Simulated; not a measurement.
## One crystal, many levels of theory: MoS2/WS2 (heterobilayer)

Wanted: a ladder of band gaps for MoS2/WS2 (heterobilayer), cheapest first.

Method: density functionals, hybrids and G0W0, plane waves, PAW.

## Step 1: Starting point

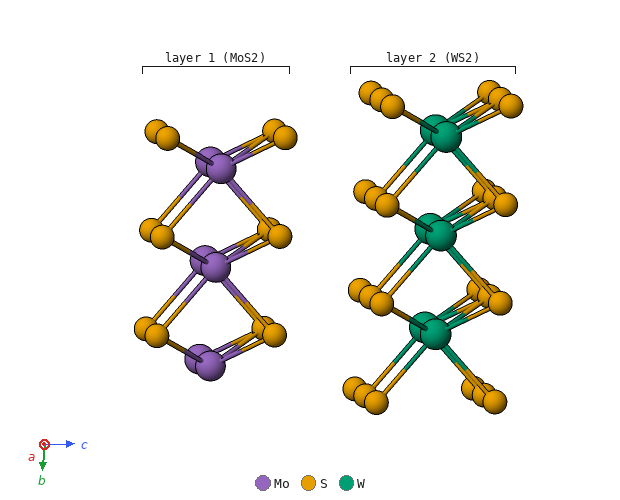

The starting structure, seen from the side, with the c axis across the page (molybdenum purple, sulfur orange, tungsten teal). 2×3×1 cells are drawn. Bonds to atoms that aren't drawn are left out. Some periodic images of atoms are drawn too.

The cell holds 6 atoms: 1 Mo, 4 S and 1 W. Its edges and angles: a = 3.119 Å, b = 3.119 Å, c = 41.100 Å, α = 90.0°, β = 90.0°, γ = 120.0°. Regions: layer 1 (MoS2), 3 atoms (1 Mo and 2 S); layer 2 (WS2), 3 atoms (1 W and 2 S). Vacuum lies along c.

The structure was relaxed with PBEsol-D3(BJ). The runs that relaxed it are not among those shown. Spin-orbit coupling is left out unless a step names it. The default PAW set here is soft_1. Its files were made with PBE; for other functionals the partial waves and projectors stay those of PBE. The Coulomb interaction is cut off across the vacuum.

## Step 2: PBEsol on the 9×9×1 mesh

The cheap functional maps the bands first; the places of the edges decide which points the dearer methods must see.

This step: DFT, PBEsol, plane waves, PAW.

Input file input.yaml:

```yaml
crystal:
  lattice:
    - [3.1191152314, 0.0, 0.0]
    - [-1.5595576157, 2.7012330277, 0.0]
    - [0.0, 0.0, 41.1]
  atoms:
    - { symbol: Mo, position: [0.3333333333, 0.6666666667, 0.4289241179] }
    - { symbol: S, position: [0.6666666667, 0.3333333333, 0.4668383711] }
    - { symbol: S, position: [0.6666666667, 0.3333333333, 0.3908891087] }
    - { symbol: W, position: [0.6666666667, 0.3333333333, 0.5708371554] }
    - { symbol: S, position: [0.0, 0.0, 0.6091108913] }
    - { symbol: S, position: [0.0, 0.0, 0.5325929808] }
  periodic: [true, true, false]
kpoints:
  mp_grid: { grid: [9, 9, 1] }
  band_path:
    path:
      - [0, 0, 0]
      - [0.5, 0, 0]
      - [0.3333333333333, 0.3333333333333, 0]
      - [0, 0, 0]
    npoints: 10
hamiltonian:
  xc: pbesol
  pseudopotentials: { kind: paw, paw: { folder: "./paw" } }
scf:
  occupations: { method: fermi_dirac, width: 0.02 }
  n_extra_bands: 6
output:
  eigenvalues: true
  write_density: true
  write_potential: true
  elf: true
  volumetric_format: npy
```

On the command line:

```
$ dft run input.yaml --threads 3 --pin off --max-ram 92160MiB --backend cuda --events-out ev --progress --plain --runs-dir out --devices 1 --max-vram 13GiB
```

Numbers of over 12 decimals in the logs are rounded to 6 here.

What it wrote:

```text
Warning: <dir> the record states the generating functional pbe (its physics header spells it `PBE`), which answers neither for hamiltonian.xc's functional nor for the pbesol family's — results may be inconsistent (PPs are generated against a specific XC)
Warning: <dir> the record states the generating functional pbe (its physics header spells it `PBE`), which answers neither for hamiltonian.xc's functional nor for the pbesol family's — results may be inconsistent (PPs are generated against a specific XC)
Warning: <dir> the record states the generating functional pbe (its physics header spells it `PBE`), which answers neither for hamiltonian.xc's functional nor for the pbesol family's — results may be inconsistent (PPs are generated against a specific XC)
scf.n_extra_bands = 6 over 26 filled bands (N_el = 52.0): the run solves 32 bands
GPUs: using 1 of 1 available (devices: 1).
Engine: dft, x86_64-unknown-linux-gnu
Pseudopotentials: kind: paw
Pseudopotential: Mo, paw, valence charge 14, recommended cutoff 420 eV (normal), <dir>
Pseudopotential: S, paw, valence charge 6, recommended cutoff 420 eV (normal), <dir>
Pseudopotential: W, paw, valence charge 14, recommended cutoff 420 eV (normal), <dir>
Functional definition: PBEsol
  exchange = pbesol_x
  correlation = pbesol_c
device memory: the entry about to start is reckoned to put 3.0 GiB on a device that reports 34.4 GiB free (of which the cap on the GPU budget leaves the run 13.0 GiB)
GPU FFT provider: cuFFT
GPU libraries: cuBLAS 13.8.2, cuFFT 12.4.0, cuSOLVER 12.3.4
Crystal: 6 atoms, lattice volume = 346.286 Å³
Basis set: ecut = 420 eV, 6713 PW (Γ)
Bands: 32, of which v1, the nominal top of the filled ones, is band 26 counted from 1 (25 counted from 0)
Symmetry: 6 space group operations
Space group: P3m1 (ITA 156), of the structure as read, at distance tolerance 7.0e-5 Å
k-points: 12 of 81 (time reversal used)
Non-local potential: Mo, projectors of the file, l = 0: 3, l = 1: 2, l = 2: 2, l = 3: 1
Non-local potential: S, projectors of the file, l = 0: 2, l = 1: 2, l = 2: 1
Non-local potential: W, projectors of the file, l = 0: 3, l = 1: 2, l = 2: 2, l = 3: 1
PAW form: soft (Blöchl's): semilocal exchange-correlation on the pseudo side does not see the compensation charge
PAW frozen core: Mo, regenerated for the run's functional, and the local potential with it (the file was generated under x = pbe(κ = 0.804, μ = 0.219515), c = pbe(β = 0.066725))
PAW frozen core: S, regenerated for the run's functional, and the local potential with it (the file was generated under x = pbe(κ = 0.804, μ = 0.219515), c = pbe(β = 0.066725))
PAW frozen core: W, regenerated for the run's functional, and the local potential with it (the file was generated under x = pbe(κ = 0.804, μ = 0.219515), c = pbe(β = 0.066725))
PAW one-centre angular grid: Mo, 590 points (default); XC on 64 Gauss nodes
PAW one-centre angular grid: S, 110 points (default); XC on 64 Gauss nodes
PAW one-centre angular grid: W, 590 points (default); XC on 64 Gauss nodes
Initial wavefunctions: pseudopotential atomic-orbital guess
GPU buffer pool allocated for 165888 grid points (all kernels)
GPU transforms: local potential and band sums: pruned to the plane-wave sphere, on 24×24×288
Functional: x = pbesol(κ = 0.804, μ = 0.123457), c = pbesol(β = 0.046)
SCF iter   1: F=—  HF=-18702.009227 eV  |F-HF|=—  |Δ(HF+E_count)|=         —  Δρ=3.76e-2  dr2=6.76e0  ethr=3.10e-3  ⟨swp⟩=19.5  Hψ=3583  notcnv=0
preconditioner: auto → Resta (q_TF=auto, 1.989 Å⁻¹)  ε∞=2.9  [insulator: Δε(μ)=0.963 eV  Ē_g=8.798 eV  σ=0.020 eV  W_gap=1.00  n_scr=26 (ndim 8)  ℏωp=12.0 eV  f_vac=0.689  D(μ)=0.00/eV (n_scr^D=0)  ε∞_Penn≈2.9  vacuum switching on, ρ_ref=5.6e-3 e/Å³]
SCF iter   2: F=—  HF=-18700.816011 eV  |F-HF|=—  |Δ(HF+E_count)|=    1.19e0  Δρ=2.06e-2  dr2=4.20e0  ethr=3.10e-3  ⟨swp⟩=4.6  Hψ=1111  notcnv=0  defer=12
preconditioner: auto → LDOS  [insulator: Δε(μ)=0.077 eV  Ē_g=8.103 eV  σ=0.020 eV  W_gap=0.73  n_scr=26 (ndim 8)  ℏωp=12.0 eV  f_vac=0.689  D(μ)=0.38/eV (n_scr^D=4)  ε∞_Penn≈3.2  β→1.0]
SCF iter   3: F=—  HF=-18700.589217 eV  |F-HF|=—  |Δ(HF+E_count)|=   2.27e-1  Δρ=1.22e-2  dr2=2.46e0  ethr=3.10e-3  ⟨swp⟩=5.2  Hψ=1113  notcnv=0  defer=12
SCF iter   4: F=—  HF=-18700.404772 eV  |F-HF|=—  |Δ(HF+E_count)|=   1.84e-1  Δρ=7.93e-3  dr2=2.18e0  ethr=3.10e-3  ⟨swp⟩=4.1  Hψ=714  notcnv=0  defer=12
SCF iter   5: F=—  HF=-18700.209316 eV  |F-HF|=—  |Δ(HF+E_count)|=   1.95e-1  Δρ=3.25e-3  dr2=9.37e-2  ethr=3.10e-3  ⟨swp⟩=3.9  Hψ=649  notcnv=0
SCF iter   6: F=—  HF=-18700.237374 eV  |F-HF|=—  |Δ(HF+E_count)|=   2.81e-2  Δρ=3.10e-3  dr2=1.91e-1  ethr=1.80e-4  ⟨swp⟩=4.6  Hψ=973  notcnv=0  defer=24
SCF iter   7: F=—  HF=-18700.221883 eV  |F-HF|=—  |Δ(HF+E_count)|=   1.55e-2  Δρ=1.57e-3  dr2=5.50e-2  ethr=1.80e-4  ⟨swp⟩=5.3  Hψ=1271  notcnv=0
SCF iter   8: F=—  HF=-18700.215844 eV  |F-HF|=—  |Δ(HF+E_count)|=   6.04e-3  Δρ=8.08e-4  dr2=9.01e-3  ethr=1.06e-4  ⟨swp⟩=4.3  Hψ=748  notcnv=0
SCF iter   9: F=—  HF=-18700.214525 eV  |F-HF|=—  |Δ(HF+E_count)|=   1.32e-3  Δρ=2.53e-4  dr2=3.39e-4  ethr=1.73e-5  ⟨swp⟩=3.4  Hψ=863  notcnv=0
SCF iter  10: F=—  HF=-18700.214525 eV  |F-HF|=—  |Δ(HF+E_count)|=   1.61e-7  Δρ=1.04e-4  dr2=4.29e-5  ethr=6.52e-7  ⟨swp⟩=3.2  Hψ=872  notcnv=0
SCF iter  11: F=—  HF=-18700.214847 eV  |F-HF|=—  |Δ(HF+E_count)|=   3.22e-4  Δρ=3.06e-5  dr2=8.95e-6  ethr=8.25e-8  ⟨swp⟩=3.4  Hψ=867  notcnv=0
SCF iter  12: F=—  HF=-18700.214846 eV  |F-HF|=—  |Δ(HF+E_count)|=   1.19e-6  Δρ=1.14e-5  dr2=1.42e-6  ethr=1.72e-8  ⟨swp⟩=3.1  Hψ=758  notcnv=0
SCF iter  13: F=—  HF=-18700.214846 eV  |F-HF|=—  |Δ(HF+E_count)|=   2.36e-8  Δρ=6.58e-6  dr2=5.46e-7  ethr=2.73e-9  ⟨swp⟩=3.2  Hψ=766  notcnv=0
SCF iter  14: F=-18700.214846 eV  HF=-18700.214846 eV  |F-HF|=5.24e-8  |Δ(HF+E_count)|=   4.29e-8  Δρ=2.84e-6  dr2=6.94e-8  ethr=1.92e-10  ⟨swp⟩=5.7  Hψ=1676  notcnv=0
SCF 1 converged in 14 iterations: F = -18700.214846 eV  dr2 = 6.94e-8
[...]
device memory: the entry about to start is reckoned to put 3.9 GiB on a device that reports 36.8 GiB free (of which the cap on the GPU budget leaves the run 13.0 GiB)
NSCF: frozen V_eff on 31 k-points
WARN: The output density's exchange-correlation potential varies sharply where the density is thin. Do not read a vacuum level from v_tot or v_xc, or from such a field of the output density. On a cell that repeats whose density bears no net charge and no dipole along the vacuum's axis use v_es (v_loc + v_h of the components); under efield.dipole_correction with no amplitude use v_es + v_field, which holds any externa [...]
SCF converged after 14 iterations
Free energy (F): -18700.214846 eV
Harris-Foulkes:  -18700.214846 eV  (|F-HF|=5.24e-8)
Internal energy: -18700.214846 eV  (E = F + TS)
E sigma→0 (E₀):  -18700.214846 eV
Fermi energy:    -4.608084 eV
--- Per-component energies (eV) ---
  E_band       = -1200.904819
  E_kinetic    = 1273.137546
  E_local      = -196194.909983  (includes V_loc(G=0)·N_el)
  E_nonlocal   = 266.209882
  E_hartree    = 97301.497858
  E_xc         = -796.195794
  E_vxc        = -784.692905  (∫ρ·V_xc dr)
  E_paw        = -13974.558705  (= ΣΔE_a)
  E_vpaw       = -363.672557  (= ΣTr[D̂ρ^β])
  E_aug_tail   = 0.000195  (compensation charges beyond the density's cutoff)
  E_ewald      = 93423.925199
  E_core_change = 0.678955  (= ΣΔE_core)
  E_smearing   = -0.000000  (= −TS)
  E_closure    = 0.000000  (closes the sum)
  Σ components = -18700.214846   (vs F -18700.214846, Δ=0.00e0)
--- Band table (eV; the first three rows and the last of 12) ---
  k-point 0: bands = [... 22 lower, -7.3003, -7.2278, -6.2346, -5.1743, -2.9837, -2.9837, -2.7530, -2.7530, ... 2 higher]
  k-point 1: bands = [... 22 lower, -7.2529, -6.7837, -6.2607, -5.5379, -3.1720, -3.1299, -2.9757, -2.9686, ... 2 higher]
  k-point 2: bands = [... 22 lower, -7.5383, -6.9657, -6.6251, -6.4329, -3.7614, -3.3516, -3.3039, -3.0552, ... 2 higher]
  k-point 11: bands = [... 22 lower, -8.3161, -8.0384, -5.8546, -5.8062, -3.9931, -3.7438, -2.9004, -2.6423, ... 2 higher]
```

Run time: 14 s. Hardware: 1 × NVIDIA H100 80GB HBM3 (shared by 6 runs) with 3 threads of AMD EPYC 7R13 (Zen 3), shared host; peak memory 1 GiB.

Numbers from this step:

| Property | Result |
| --- | --- |
| filled bands | 26 |
| gap | 1.106 eV |
| valence top at | Γ |
| conduction bottom at | k = (0.167, 0.167, 0.000) |
| least direct gap | 1.813 eV |
| cell height | 41.10 Å |
| thickness between outer atoms | 8.969 Å |
| ionisation potential (top face) | 5.090 eV |
| electron affinity (top face) | 3.983 eV |

The gap is indirect, with the least direct gap 0.71 eV higher.

## Step 3: PBEsol+SOC on the 9×9×1 mesh

Spin-orbit coupling can split or shift the edges; a non-collinear run measures by how much.

This step: DFT, PBEsol with spin-orbit coupling, plane waves, PAW.

input.yaml: that of step 2 with these lines changed.

```diff
@@ -17,18 +17,17 @@
     path:
-      - [0, 0, 0]
-      - [0.5, 0, 0]
-      - [0.3333333333333, 0.3333333333333, 0]
-      - [0, 0, 0]
-    npoints: 10
+      - [0.0, 0.0, 0.0]
+      - [0.5, 0.0, 0.0]
+      - [0.3333333333, 0.3333333333, 0.0]
+      - [0.1666666667, 0.1666666667, 0.0]
+    npoints: 1
 hamiltonian:
   xc: pbesol
-  pseudopotentials: { kind: paw, paw: { folder: "./paw" } }
+  pseudopotentials: { kind: paw_fr, paw: { folder: "./paw" } }
 scf:
   occupations: { method: fermi_dirac, width: 0.02 }
-  n_extra_bands: 6
+  n_extra_bands: 12
+magnetization:
+  noncollinear: true
+  spin_orbit: true
 output:
   eigenvalues: true
-  write_density: true
-  write_potential: true
-  elf: true
-  volumetric_format: npy
```

What it wrote:

```text
[...]
GPUs: using 1 of 1 available (devices: 1).
[...]
non-collinear run that drives no moment, with spin-orbit: no starting moment large enough to seed its density (crystal.atoms[].spin), no starting occupations that ask for one, no magnetisation constraint and no magnetic field, so the semilocal B_xc is pinned to zero
[...]
GPU FFT provider: cuFFT
GPU libraries: cuBLAS 13.8.2, cuFFT 12.4.0, cuSOLVER 12.3.4
Crystal: 6 atoms, lattice volume = 346.286 Å³
Basis set: ecut = 420 eV, 6713 PW (Γ)
Bands: 64, of which v1, the nominal top of the filled ones, is band 52 counted from 1 (51 counted from 0)
Symmetry: 6 space group operations + 6 with time reversal
[...]
k-points: 12 of 81 (time reversal used)
Projection manifold: j_resolved (fully-relativistic pseudo-atomic orbitals)
[...]
GPU buffer pool allocated for 165888 grid points (all kernels)
[...]
site 1: m = (+0.0000, +0.0000, +0.0000) μB, |m| = 0.0000 μB  (R = 0.98 Å)
  site 2: m = (+0.0000, +0.0000, +0.0000) μB, |m| = 0.0000 μB  (R = 0.98 Å)
  site 3: m = (+0.0000, +0.0000, +0.0000) μB, |m| = 0.0000 μB  (R = 0.99 Å)
  site 4: m = (+0.0000, +0.0000, +0.0000) μB, |m| = 0.0000 μB  (R = 0.99 Å)
  site 5: m = (+0.0000, +0.0000, +0.0000) μB, |m| = 0.0000 μB  (R = 0.99 Å)
Free energy (F): -18725.506581 eV
[...]
Internal energy: -18725.506581 eV  (E = F + TS)
E sigma→0 (E₀):  -18725.506581 eV
Fermi energy:    -4.625141 eV
[...]
--- Band table (eV; the first three rows and the last of 12) ---
  k-point 0: bands = [... 48 lower, -6.2118, -6.2118, -5.1642, -5.1642, -3.0211, -3.0211, -2.9603, -2.9603, ... 8 higher]
  k-point 1: bands = [... 48 lower, -6.2450, -6.2423, -5.5351, -5.5238, -3.2047, -3.1877, -3.1472, -3.1378, ... 8 higher]
  k-point 2: bands = [... 48 lower, -6.6122, -6.6047, -6.4344, -6.4157, -3.7806, -3.7651, -3.3938, -3.3804, ... 8 higher]
  k-point 11: bands = [... 48 lower, -6.0026, -5.9249, -5.7800, -5.5972, -3.9970, -3.9936, -3.7943, -3.7504, ... 8 higher]
[key lines of the parts left out:]
SCF converged after 13 iterations
Magnetization: |M| = 0.0000 μB,  M = (+0.0000, +0.0000, +0.0000) μB
```

Wall time 12 s (1 × NVIDIA H100 80GB HBM3 (shared by 6 runs) with 3 threads); peak memory 1.1 GiB.

This step gave:

- gap: 1.031 eV
- valence top at: Γ
- conduction bottom at: k = (0.167, 0.167, 0.000)
- least direct gap: 1.600 eV
- cell height: 41.10 Å
- thickness between outer atoms: 8.969 Å
- ionisation potential (top face): 5.079 eV
- electron affinity (top face): 4.049 eV

The gap stands −0.08 eV against PBEsol.

## Step 4: HSE06 on the 9×9×1 mesh

HSE06 mixes in a quarter of exact exchange at short range. Exchange couples all pairs of k points, which makes a full band path dear, so levels are read on the mesh and at chosen points.

This step: DFT, HSE06, plane waves, PAW.

input.yaml: that of step 3 with these lines changed.

```diff
@@ -23,10 +23,7 @@
 hamiltonian:
-  xc: pbesol
-  pseudopotentials: { kind: paw_fr, paw: { folder: "./paw" } }
+  xc: hse06
+  pseudopotentials: { kind: paw, paw: { folder: "./paw" } }
 scf:
-  occupations: { method: fermi_dirac, width: 0.02 }
-  n_extra_bands: 12
-magnetization:
-  noncollinear: true
-  spin_orbit: true
+  occupations: { method: fixed }
+  n_extra_bands: 6
 output:
```

What it wrote:

```text
[...]
GPUs: using 1 of 1 available (devices: 1).
[...]
davidson cushion auto → on  (no smearing: the cushion is to keep the highest requested band from converging to the state above it; pin scf.eigensolver.cushion to override)
[...]
GPU FFT provider: cuFFT
GPU libraries: cuBLAS 13.8.2, cuFFT 12.4.0, cuSOLVER 12.3.4
Crystal: 6 atoms, lattice volume = 346.286 Å³
Basis set: ecut = 420 eV, 6713 PW (Γ)
[...]
k-point 0: bands = [... 22 lower, -7.8845, -7.8845, -6.6748, -5.5511, -2.6509, -2.6509, -2.3980, -2.3980, ... 2 higher]
  k-point 1: bands = [... 22 lower, -7.8803, -7.4072, -6.7204, -5.9499, -2.8771, -2.7901, -2.6858, -2.6391, ... 2 higher]
  k-point 2: bands = [... 22 lower, -8.2365, -7.6271, -7.1258, -6.9317, -3.5095, -3.1001, -3.0087, -2.7612, ... 2 higher]
  k-point 11: bands = [... 22 lower, -9.1304, -8.8550, -6.2417, -6.1553, -3.8919, -3.5666, -2.4820, -2.1779, ... 2 higher]
  the weakly bound empty levels are not read free of the cell's end (exact_exchange)
[key lines of the parts left out:]
Free energy (F): -18960.209276 eV
Fermi energy:    -5.551059 eV
```

It took 44 s on 1 × NVIDIA H100 80GB HBM3 (shared by 6 runs) with 3 threads; peak memory 1.9 GiB; 59 s of CPU time.

Numbers from this step:

```
gap                             : 1.659 eV
valence top at                  : Γ
conduction bottom at            : K
least direct gap                : 2.263 eV
ionisation potential (top face) : 5.473 eV
electron affinity (top face)    : 3.813 eV
```

The gap stands +0.55 eV against PBEsol, and the conduction bottom moves to (0.333, 0.333, 0.000).

(Continued in part 2 of 2.)

[Paths, hosts, dates, memory and timing lines, banners, echoed tables and standing remarks are left out of the program output.]

[Logs are printed without paths, hosts, clocks, repeated set-up lines and the standing remarks that a program may print on its own settings, such as how far it seeks lower states.]

[Runs of the session that timed out or met a known fault of the program may be left out.]

[Cells called generated may have been cut or substituted from an entry of the Crystallography Open Database or the Materials Project.]

[Hosts, paths, dates, database ids (printed as entryN), source tags and the programs' standing remarks are cut or masked in the printed files.]
